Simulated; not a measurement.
**H23NO10: molecular dynamics (part 1 of 5)**

H23NO10 (disordered cell, 34 atoms in the cell), computed with DFT PBE-D3(BJ), scalar-relativistic, plane waves, PAW, no spin polarisation.

It belongs to a series of runs on one base structure; here: dynamics from the last frame of the run before. Figures and captions count atoms from 1; the log counts them from 0 in places.

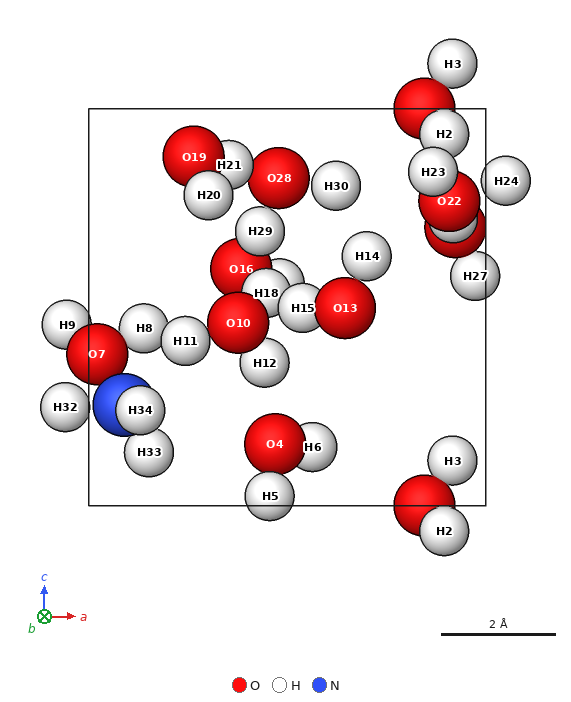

**Figure 1.** The structure as given in the input (spheres-only view of the cell of the calculation, along the b axis; atoms are numbered from 1 in the order of the input).

Results in brief

- outcome: finished
- mean temperature over the second half: 358 K
- trajectory: 390 steps, 195 fs
- ensemble: nve
- temperature in the input: 350.0 K
- time step: 0.5 fs
- electrons treated: 88
- potential energy (free energy of the electrons) (last step): −6429.5497 eV
- Fermi energy (last step): −0.356 eV
- largest force (length of the vector) (last step): 3.571 eV/Å
- hardware: 1 thread of Arm Neoverse V1, 24 GiB of memory available, shared host
- wall time: 11 min
- peak memory: 0.38 GiB

The input asks for low accuracy. The k-point mesh may be coarse for a cell of this size, so the results may not be converged. So short a trajectory is not equilibrated.

The input
```yaml
accuracy: low
crystal:
  lattice:
    - [6.972683, 0.0, 0.0]
    - [0.0, 6.972683, 0.0]
    - [0.0, 0.0, 6.972683]
  atoms:
    - { symbol: O, position: [0.84519621, 0.76037951, 0.00037121] }
    - { symbol: H, position: [0.89488925, 0.65054002, -0.06393906] }
    - { symbol: H, position: [0.9157125, 0.77125379, 0.11378743] }
    - { symbol: O, position: [0.46936609, 0.62045511, 0.15497934] }
    - { symbol: H, position: [0.45517669, 0.56340518, 0.02431101] }
    - { symbol: H, position: [0.56276353, 0.71470289, 0.147775] }
    - { symbol: O, position: [1.0211051, 0.83924335, 0.3815872] }
    - { symbol: H, position: [1.13834421, 0.86662856, 0.44677354] }
    - { symbol: H, position: [0.94392843, 0.92912735, 0.45612124] }
    - { symbol: O, position: [0.37593978, 0.44988929, 0.46106691] }
    - { symbol: H, position: [0.24323971, 0.40645132, 0.41514068] }
    - { symbol: H, position: [0.44244074, 0.5203877, 0.36042995] }
    - { symbol: O, position: [0.64502326, 0.14290896, 0.49787172] }
    - { symbol: H, position: [0.6997387, 0.14857539, 0.62852782] }
    - { symbol: H, position: [0.5383252, 0.23787381, 0.49844037] }
    - { symbol: O, position: [0.38370924, 0.86420446, 0.59708663] }
    - { symbol: H, position: [0.48050378, 0.96579373, 0.56032645] }
    - { symbol: H, position: [0.44642331, 0.75342034, 0.53607184] }
    - { symbol: O, position: [0.26375766, 0.09465073, -0.12045538] }
    - { symbol: H, position: [0.30124557, 0.00589443, -0.21788884] }
    - { symbol: H, position: [0.35253385, 0.20948022, -0.1415076] }
    - { symbol: O, position: [0.90805269, 1.09036248, 0.7677026] }
    - { symbol: H, position: [0.86707094, 0.97847479, 0.8412758] }
    - { symbol: H, position: [1.05017057, 1.11300904, 0.81887232] }
    - { symbol: O, position: [0.92307288, 0.50237097, 0.70174743] }
    - { symbol: H, position: [0.91721081, 0.36404493, 0.72405704] }
    - { symbol: H, position: [0.9729331, 0.53551845, 0.57902419] }
    - { symbol: O, position: [0.47806997, 0.41911678, 0.82532924] }
    - { symbol: H, position: [0.4309398, 0.45812982, 0.69117035] }
    - { symbol: H, position: [0.62235629, 0.40916077, 0.80613406] }
    - { symbol: "N", position: [0.08935483, 0.29134959, 0.2538423] }
    - { symbol: H, position: [-0.05978735, 0.2962225, 0.24841149] }
    - { symbol: H, position: [0.15121297, 0.3555547, 0.13469724] }
    - { symbol: H, position: [0.12935035, 0.14870499, 0.2404815] }
basis:
  ecutwfc: 420.0
kpoints:
  mp_grid: { grid: [1, 1, 1] }
hamiltonian:
  xc: pbe
  dispersion: d3bj
scf:
  occupations: { method: fermi_dirac, width: 0.02 }
  lower_state_search: "off"
md:
  timestep: 0.5
  n_steps: 390
  ensemble: nve
  temperature: 350.0
  initial_velocities: maxwell_boltzmann
  seed: 995480
```

Run as:
```bash
dft run input.yaml --threads 1 --pin off --max-ram 3072MiB --backend cpu --events-out ev --progress --plain --runs-dir out
```

Log
```
Warning: md: disabling space-group detection — thermal motion breaks the input geometry's symmetry, so no spatial operation reduces the k-mesh or symmetrises the density; time reversal is kept, so that k and −k are solved as one point where they differ and the mesh holds both, and exact exchange and, on two spinor components, a DFT+U term hold to it where the run has them: on two components no moment then forms, and a state that bears one, which a typed moment (crystal.atoms[].spin; refused beside efield: under a hybrid functional) reaches, can lie lower, under hf by electronvolts; crystal.symmetry.detect: false (a key that needs symmetry detection or time reversal refuses this as the deck is read) with time_reversal: false beside it drops time reversal too
Engine: dft, aarch64-unknown-linux-gnu
Pseudopotentials: kind: paw
Pseudopotential: O, paw, valence charge 6, recommended cutoff 420 eV (normal), O.paw
Pseudopotential: H, paw, valence charge 1, recommended cutoff 420 eV (normal), H.paw
Pseudopotential: N, paw, valence charge 5, recommended cutoff 420 eV (normal), N.paw
Functional definition: PBE
  parameter kappa = 0.804
  parameter beta = 0.06672455060314922
  exchange = pbe_x(kappa = kappa, mu = beta*pi^2/3)
  correlation = pbe_c(beta = beta)
Crystal: 34 atoms, lattice volume = 339.000 Å³
Basis set: ecut = 420 eV, 6619 PW (Γ), exchange–correlation on 96×96×96 points (8 copies of the dense FFT grid, shifted against one another)
Bands: 78, of which v1, the nominal top of the filled ones, is band 44 counted from 1 (43 counted from 0)
Symmetry: 1 space group operations
k-points: 1
Non-local potential: O, projectors of the file, l = 0: 2, l = 1: 2, l = 2: 1
Non-local potential: H, projectors of the file, l = 0: 2, l = 1: 1
Non-local potential: N, projectors of the file, l = 0: 2, l = 1: 2, l = 2: 1
PAW form: soft (Blöchl's): semilocal exchange-correlation on the pseudo side does not see the compensation charge
PAW one-centre angular grid: O, 110 points (default); XC on 64 Gauss nodes
PAW one-centre angular grid: H, 110 points (default); XC on 64 Gauss nodes
PAW one-centre angular grid: N, 110 points (default); XC on 64 Gauss nodes
Initial density: superposition of atomic densities (neutral atoms: chi_scale 0, normalization atom), corrected by the library's trained network
Initial wavefunctions: pseudopotential atomic-orbital guess
Functional: x = pbe(κ = 0.804, μ = 0.2195149727645171), c = pbe(β = 0.06672455060314922)
SCF iter   1: F=—  HF=-6429.614780 eV  |F-HF|=—  |Δ(HF+E_count)|=         —  Δρ=2.67e-3  dr2=2.40e-2  ethr=1.77e-3  ⟨swp⟩=6.0  Hψ=362  notcnv=0  defer=8
preconditioner: auto → Resta (q_TF=auto, 2.179 Å⁻¹)  ε∞=2.1  [insulator: Δε(μ)=4.732 eV  Ē_g=17.765 eV  σ=0.020 eV  W_gap=1.00  n_scr=56 (ndim 8)  ℏωp=18.9 eV  f_vac=0.280  D(μ)=0.00/eV (n_scr^D=0)  ε∞_Penn≈2.1]
SCF iter   2: F=—  HF=-6429.598367 eV  |F-HF|=—  |Δ(HF+E_count)|=   1.64e-2  Δρ=1.28e-3  dr2=4.70e-3  ethr=2.73e-5  ⟨swp⟩=2.0  Hψ=140  notcnv=0  defer=27
SCF iter   3: F=—  HF=-6429.594254 eV  |F-HF|=—  |Δ(HF+E_count)|=   4.11e-3  Δρ=4.82e-4  dr2=1.10e-3  ethr=5.34e-6  ⟨swp⟩=2.0  Hψ=89  notcnv=0  defer=27
SCF iter   4: F=—  HF=-6429.593833 eV  |F-HF|=—  |Δ(HF+E_count)|=   4.21e-4  Δρ=1.62e-4  dr2=9.20e-5  ethr=1.25e-6  ⟨swp⟩=2.0  Hψ=91  notcnv=0  defer=27
SCF iter   5: F=—  HF=-6429.593901 eV  |F-HF|=—  |Δ(HF+E_count)|=   6.79e-5  Δρ=7.54e-5  dr2=1.70e-5  ethr=1.05e-7  ⟨swp⟩=2.0  Hψ=91  notcnv=0  defer=27
SCF iter   6: F=—  HF=-6429.593907 eV  |F-HF|=—  |Δ(HF+E_count)|=   6.36e-6  Δρ=1.93e-5  dr2=9.55e-7  ethr=1.93e-8  ⟨swp⟩=2.0  Hψ=85  notcnv=0  defer=27
SCF iter   7: F=—  HF=-6429.593907 eV  |F-HF|=—  |Δ(HF+E_count)|=   7.82e-8  Δρ=5.71e-6  dr2=8.88e-8  ethr=1.09e-9  ⟨swp⟩=2.0  Hψ=85  notcnv=0  defer=27
SCF iter   8: F=-6429.593908 eV  HF=-6429.593908 eV  |F-HF|=1.65e-8  |Δ(HF+E_count)|=   4.27e-8  Δρ=3.25e-6  dr2=2.67e-8  ethr=3.86e-11  ⟨swp⟩=5.0  Hψ=235  notcnv=0
SCF 1 converged in 8 iterations: F = -6429.593908 eV  dr2 = 2.67e-8
  greatest PAW one-centre occupation: 0.869 electrons in one spin orbital (limit 2), on the O atom at site 0 (counted from 0), in its partial waves of l = 0
md step     0: t =     0.00 fs  T =   350.0 K  F+E_penalty+E_count = -6429.59390750 eV  E_kin = 1.492953 eV  conserved = -6428.10095451 eV  (8 SCF iters)
Initial density: handed on by an earlier stage of this run
Initial wavefunctions: those handed on with the density
iter 1 solved again at ethr=2.01e-5 eV; its pass at ethr=3.10e-3 eV (dr2=1.77e-2 eV) is discarded
SCF iter   1: F=—  HF=-6429.552908 eV  |F-HF|=—  |Δ(HF+E_count)|=         —  Δρ=3.18e-3  dr2=1.78e-2  ethr=2.01e-5  ⟨swp⟩=4.0  Hψ=391  notcnv=0
preconditioner: auto → Resta (q_TF=auto, 2.179 Å⁻¹)  ε∞=2.1  [insulator: Δε(μ)=4.661 eV  Ē_g=17.733 eV  σ=0.020 eV  W_gap=1.00  n_scr=56 (ndim 8)  ℏωp=18.9 eV  f_vac=0.283  D(μ)=0.00/eV (n_scr^D=0)  ε∞_Penn≈2.1]
SCF iter   2: F=—  HF=-6429.549617 eV  |F-HF|=—  |Δ(HF+E_count)|=   3.29e-3  Δρ=1.39e-3  dr2=2.43e-3  ethr=2.01e-5  ⟨swp⟩=4.0  Hψ=149  notcnv=0
SCF iter   3: F=—  HF=-6429.549480 eV  |F-HF|=—  |Δ(HF+E_count)|=   1.37e-4  Δρ=6.27e-4  dr2=5.08e-4  ethr=2.76e-6  ⟨swp⟩=2.0  Hψ=102  notcnv=0
SCF iter   4: F=—  HF=-6429.549530 eV  |F-HF|=—  |Δ(HF+E_count)|=   5.01e-5  Δρ=1.15e-4  dr2=3.74e-5  ethr=5.77e-7  ⟨swp⟩=2.0  Hψ=112  notcnv=0
SCF iter   5: F=—  HF=-6429.549593 eV  |F-HF|=—  |Δ(HF+E_count)|=   6.32e-5  Δρ=4.27e-5  dr2=6.45e-6  ethr=4.25e-8  ⟨swp⟩=2.0  Hψ=113  notcnv=0
SCF iter   6: F=—  HF=-6429.549595 eV  |F-HF|=—  |Δ(HF+E_count)|=   2.19e-6  Δρ=1.09e-5  dr2=5.73e-7  ethr=7.33e-9  ⟨swp⟩=2.0  Hψ=101  notcnv=0
SCF iter   7: F=—  HF=-6429.549595 eV  |F-HF|=—  |Δ(HF+E_count)|=   1.42e-7  Δρ=7.82e-6  dr2=1.60e-7  ethr=6.51e-10  ⟨swp⟩=2.0  Hψ=118  notcnv=0
SCF iter   8: F=-6429.549595 eV  HF=-6429.549595 eV  |F-HF|=5.21e-10  |Δ(HF+E_count)|=   3.95e-8  Δρ=1.10e-6  dr2=3.62e-9  ethr=3.86e-11  ⟨swp⟩=3.0  Hψ=266  notcnv=0
SCF 2 converged in 8 iterations: F = -6429.549595 eV  dr2 = 3.62e-9
md step     1: t =     0.50 fs  T =   340.0 K  F+E_penalty+E_count = -6429.54959532 eV  E_kin = 1.450100 eV  conserved = -6428.09949533 eV  (8 SCF iters)
[... from here on the SCF iterations and repeated set-up lines of each step are left out, up to the last step ...]
md step     2: t =     1.00 fs  T =   332.9 K  F+E_penalty+E_count = -6429.51890401 eV  E_kin = 1.420022 eV  conserved = -6428.09888151 eV  (8 SCF iters)
md step     3: t =     1.50 fs  T =   331.5 K  F+E_penalty+E_count = -6429.51285268 eV  E_kin = 1.414119 eV  conserved = -6428.09873336 eV  (8 SCF iters)
md step     4: t =     2.00 fs  T =   336.6 K  F+E_penalty+E_count = -6429.53453993 eV  E_kin = 1.435870 eV  conserved = -6428.09866986 eV  (8 SCF iters)
md step     5: t =     2.50 fs  T =   348.1 K  F+E_penalty+E_count = -6429.58380085 eV  E_kin = 1.484740 eV  conserved = -6428.09906101 eV  (5 SCF iters)
md step     6: t =     3.00 fs  T =   364.0 K  F+E_penalty+E_count = -6429.65273640 eV  E_kin = 1.552497 eV  conserved = -6428.10023896 eV  (4 SCF iters)
md step     7: t =     3.50 fs  T =   379.9 K  F+E_penalty+E_count = -6429.72222902 eV  E_kin = 1.620637 eV  conserved = -6428.10159157 eV  (4 SCF iters)
md step     8: t =     4.00 fs  T =   391.3 K  F+E_penalty+E_count = -6429.77114583 eV  E_kin = 1.669076 eV  conserved = -6428.10207016 eV  (4 SCF iters)
md step     9: t =     4.50 fs  T =   396.2 K  F+E_penalty+E_count = -6429.79143016 eV  E_kin = 1.690143 eV  conserved = -6428.10128748 eV  (4 SCF iters)
md step    10: t =     5.00 fs  T =   397.1 K  F+E_penalty+E_count = -6429.79379169 eV  E_kin = 1.693915 eV  conserved = -6428.09987657 eV  (8 SCF iters)
md step    11: t =     5.50 fs  T =   398.4 K  F+E_penalty+E_count = -6429.79850965 eV  E_kin = 1.699546 eV  conserved = -6428.09896358 eV  (4 SCF iters)
md step    12: t =     6.00 fs  T =   403.2 K  F+E_penalty+E_count = -6429.81896297 eV  E_kin = 1.719712 eV  conserved = -6428.09925131 eV  (4 SCF iters)
md step    13: t =     6.50 fs  T =   410.5 K  F+E_penalty+E_count = -6429.85132069 eV  E_kin = 1.750877 eV  conserved = -6428.10044333 eV  (4 SCF iters)
md step    14: t =     7.00 fs  T =   416.6 K  F+E_penalty+E_count = -6429.87868076 eV  E_kin = 1.777114 eV  conserved = -6428.10156700 eV  (4 SCF iters)
md step    15: t =     7.50 fs  T =   418.0 K  F+E_penalty+E_count = -6429.88503651 eV  E_kin = 1.783145 eV  conserved = -6428.10189110 eV  (4 SCF iters)
md step    16: t =     8.00 fs  T =   413.7 K  F+E_penalty+E_count = -6429.86601458 eV  E_kin = 1.764545 eV  conserved = -6428.10146992 eV  (4 SCF iters)
md step    17: t =     8.50 fs  T =   405.0 K  F+E_penalty+E_count = -6429.82853890 eV  E_kin = 1.727752 eV  conserved = -6428.10078730 eV  (4 SCF iters)
md step    18: t =     9.00 fs  T =   394.8 K  F+E_penalty+E_count = -6429.78400078 eV  E_kin = 1.683847 eV  conserved = -6428.10015406 eV  (4 SCF iters)
md step    19: t =     9.50 fs  T =   385.2 K  F+E_penalty+E_count = -6429.74301740 eV  E_kin = 1.643266 eV  conserved = -6428.09975178 eV  (4 SCF iters)
md step    20: t =    10.00 fs  T =   377.9 K  F+E_penalty+E_count = -6429.71196463 eV  E_kin = 1.612121 eV  conserved = -6428.09984343 eV  (8 SCF iters)
md step    21: t =    10.50 fs  T =   372.5 K  F+E_penalty+E_count = -6429.68937565 eV  E_kin = 1.589000 eV  conserved = -6428.10037553 eV  (4 SCF iters)
md step    22: t =    11.00 fs  T =   367.2 K  F+E_penalty+E_count = -6429.66720899 eV  E_kin = 1.566455 eV  conserved = -6428.10075380 eV  (4 SCF iters)
md step    23: t =    11.50 fs  T =   360.7 K  F+E_penalty+E_count = -6429.63923833 eV  E_kin = 1.538691 eV  conserved = -6428.10054729 eV  (4 SCF iters)
md step    24: t =    12.00 fs  T =   353.3 K  F+E_penalty+E_count = -6429.60703721 eV  E_kin = 1.506933 eV  conserved = -6428.10010460 eV  (4 SCF iters)
md step    25: t =    12.50 fs  T =   345.9 K  F+E_penalty+E_count = -6429.57554445 eV  E_kin = 1.475545 eV  conserved = -6428.09999993 eV  (4 SCF iters)
md step    26: t =    13.00 fs  T =   338.9 K  F+E_penalty+E_count = -6429.54562410 eV  E_kin = 1.445495 eV  conserved = -6428.10012866 eV  (4 SCF iters)
md step    27: t =    13.50 fs  T =   331.9 K  F+E_penalty+E_count = -6429.51549040 eV  E_kin = 1.415621 eV  conserved = -6428.09986893 eV  (4 SCF iters)
md step    28: t =    14.00 fs  T =   325.9 K  F+E_penalty+E_count = -6429.48897774 eV  E_kin = 1.389959 eV  conserved = -6428.09901839 eV  (4 SCF iters)
md step    29: t =    14.50 fs  T =   323.5 K  F+E_penalty+E_count = -6429.47803487 eV  E_kin = 1.379840 eV  conserved = -6428.09819468 eV  (4 SCF iters)
md step    30: t =    15.00 fs  T =   327.1 K  F+E_penalty+E_count = -6429.49376048 eV  E_kin = 1.395480 eV  conserved = -6428.09828000 eV  (8 SCF iters)
md step    31: t =    15.50 fs  T =   336.2 K  F+E_penalty+E_count = -6429.53378443 eV  E_kin = 1.434192 eV  conserved = -6428.09959292 eV  (4 SCF iters)
md step    32: t =    16.00 fs  T =   346.1 K  F+E_penalty+E_count = -6429.57785242 eV  E_kin = 1.476252 eV  conserved = -6428.10160005 eV  (4 SCF iters)
md step    33: t =    16.50 fs  T =   350.0 K  F+E_penalty+E_count = -6429.59600886 eV  E_kin = 1.492764 eV  conserved = -6428.10324490 eV  (4 SCF iters)
md step    34: t =    17.00 fs  T =   342.6 K  F+E_penalty+E_count = -6429.56473188 eV  E_kin = 1.461247 eV  conserved = -6428.10348520 eV  (4 SCF iters)
md step    35: t =    17.50 fs  T =   323.7 K  F+E_penalty+E_count = -6429.48261747 eV  E_kin = 1.380744 eV  conserved = -6428.10187333 eV  (4 SCF iters)
md step    36: t =    18.00 fs  T =   299.5 K  F+E_penalty+E_count = -6429.37642016 eV  E_kin = 1.277350 eV  conserved = -6428.09906997 eV  (4 SCF iters)
md step    37: t =    18.50 fs  T =   279.8 K  F+E_penalty+E_count = -6429.29027108 eV  E_kin = 1.193552 eV  conserved = -6428.09671903 eV  (4 SCF iters)
md step    38: t =    19.00 fs  T =   273.0 K  F+E_penalty+E_count = -6429.26077726 eV  E_kin = 1.164411 eV  conserved = -6428.09636666 eV  (4 SCF iters)
md step    39: t =    19.50 fs  T =   280.3 K  F+E_penalty+E_count = -6429.29392131 eV  E_kin = 1.195629 eV  conserved = -6428.09829206 eV  (4 SCF iters)
md step    40: t =    20.00 fs  T =   295.3 K  F+E_penalty+E_count = -6429.36074011 eV  E_kin = 1.259423 eV  conserved = -6428.10131709 eV  (8 SCF iters)
md step    41: t =    20.50 fs  T =   307.4 K  F+E_penalty+E_count = -6429.41487562 eV  E_kin = 1.311237 eV  conserved = -6428.10363862 eV  (4 SCF iters)
md step    42: t =    21.00 fs  T =   308.4 K  F+E_penalty+E_count = -6429.41971929 eV  E_kin = 1.315680 eV  conserved = -6428.10403938 eV  (4 SCF iters)
md step    43: t =    21.50 fs  T =   296.4 K  F+E_penalty+E_count = -6429.36710320 eV  E_kin = 1.264496 eV  conserved = -6428.10260746 eV  (4 SCF iters)
md step    44: t =    22.00 fs  T =   275.8 K  F+E_penalty+E_count = -6429.27684391 eV  E_kin = 1.176445 eV  conserved = -6428.10039876 eV  (4 SCF iters)
md step    45: t =    22.50 fs  T =   254.0 K  F+E_penalty+E_count = -6429.18168734 eV  E_kin = 1.083248 eV  conserved = -6428.09843925 eV  (4 SCF iters)
md step    46: t =    23.00 fs  T =   237.9 K  F+E_penalty+E_count = -6429.11180223 eV  E_kin = 1.014667 eV  conserved = -6428.09713503 eV  (4 SCF iters)
md step    47: t =    23.50 fs  T =   232.3 K  F+E_penalty+E_count = -6429.08752973 eV  E_kin = 0.990980 eV  conserved = -6428.09654967 eV  (4 SCF iters)
md step    48: t =    24.00 fs  T =   239.3 K  F+E_penalty+E_count = -6429.11744676 eV  E_kin = 1.020655 eV  conserved = -6428.09679195 eV  (4 SCF iters)
md step    49: t =    24.50 fs  T =   257.6 K  F+E_penalty+E_count = -6429.19673196 eV  E_kin = 1.098812 eV  conserved = -6428.09792004 eV  (4 SCF iters)
md step    50: t =    25.00 fs  T =   283.0 K  F+E_penalty+E_count = -6429.30672841 eV  E_kin = 1.207006 eV  conserved = -6428.09972271 eV  (8 SCF iters)
md step    51: t =    25.50 fs  T =   308.7 K  F+E_penalty+E_count = -6429.41862495 eV  E_kin = 1.316903 eV  conserved = -6428.10172189 eV  (4 SCF iters)
md step    52: t =    26.00 fs  T =   327.7 K  F+E_penalty+E_count = -6429.50131067 eV  E_kin = 1.398030 eV  conserved = -6428.10328095 eV  (4 SCF iters)
md step    53: t =    26.50 fs  T =   334.8 K  F+E_penalty+E_count = -6429.53169902 eV  E_kin = 1.427990 eV  conserved = -6428.10370910 eV  (4 SCF iters)
md step    54: t =    27.00 fs  T =   328.9 K  F+E_penalty+E_count = -6429.50538504 eV  E_kin = 1.402853 eV  conserved = -6428.10253215 eV  (4 SCF iters)
md step    55: t =    27.50 fs  T =   314.9 K  F+E_penalty+E_count = -6429.44306532 eV  E_kin = 1.343046 eV  conserved = -6428.10001941 eV  (4 SCF iters)
md step    56: t =    28.00 fs  T =   301.9 K  F+E_penalty+E_count = -6429.38518308 eV  E_kin = 1.287691 eV  conserved = -6428.09749162 eV  (4 SCF iters)
md step    57: t =    28.50 fs  T =   298.8 K  F+E_penalty+E_count = -6429.37136215 eV  E_kin = 1.274732 eV  conserved = -6428.09662978 eV  (4 SCF iters)
md step    58: t =    29.00 fs  T =   308.9 K  F+E_penalty+E_count = -6429.41548563 eV  E_kin = 1.317450 eV  conserved = -6428.09803578 eV  (4 SCF iters)
md step    59: t =    29.50 fs  T =   327.3 K  F+E_penalty+E_count = -6429.49683661 eV  E_kin = 1.396165 eV  conserved = -6428.10067192 eV  (4 SCF iters)
md step    60: t =    30.00 fs  T =   345.2 K  F+E_penalty+E_count = -6429.57515463 eV  E_kin = 1.472273 eV  conserved = -6428.10288130 eV  (8 SCF iters)
md step    61: t =    30.50 fs  T =   354.4 K  F+E_penalty+E_count = -6429.61548884 eV  E_kin = 1.511834 eV  conserved = -6428.10365436 eV  (4 SCF iters)
md step    62: t =    31.00 fs  T =   352.0 K  F+E_penalty+E_count = -6429.60429590 eV  E_kin = 1.501316 eV  conserved = -6428.10297962 eV  (4 SCF iters)
md step    63: t =    31.50 fs  T =   339.7 K  F+E_penalty+E_count = -6429.55056301 eV  E_kin = 1.449088 eV  conserved = -6428.10147456 eV  (4 SCF iters)
md step    64: t =    32.00 fs  T =   322.8 K  F+E_penalty+E_count = -6429.47688780 eV  E_kin = 1.377063 eV  conserved = -6428.09982529 eV  (4 SCF iters)
automatic band count: iteration 1 solves 51 bands in place of 78: the levels show a gap, and the empty bands left out lie too high to hold charge; the band table lists the bands solved (type scf.n_extra_bands for more)
preconditioner: auto → Resta (q_TF=auto, 2.179 Å⁻¹)  ε∞=2.7  [insulator: Δε(μ)=4.496 eV  Ē_g=14.404 eV  σ=0.020 eV  W_gap=1.00  n_scr=56 (ndim 8)  ℏωp=18.9 eV  f_vac=0.280  D(μ)=0.00/eV (n_scr^D=0)  ε∞_Penn≈2.7]
md step    65: t =    32.50 fs  T =   307.2 K  F+E_penalty+E_count = -6429.40886012 eV  E_kin = 1.310425 eV  conserved = -6428.09843538 eV  (4 SCF iters)
```
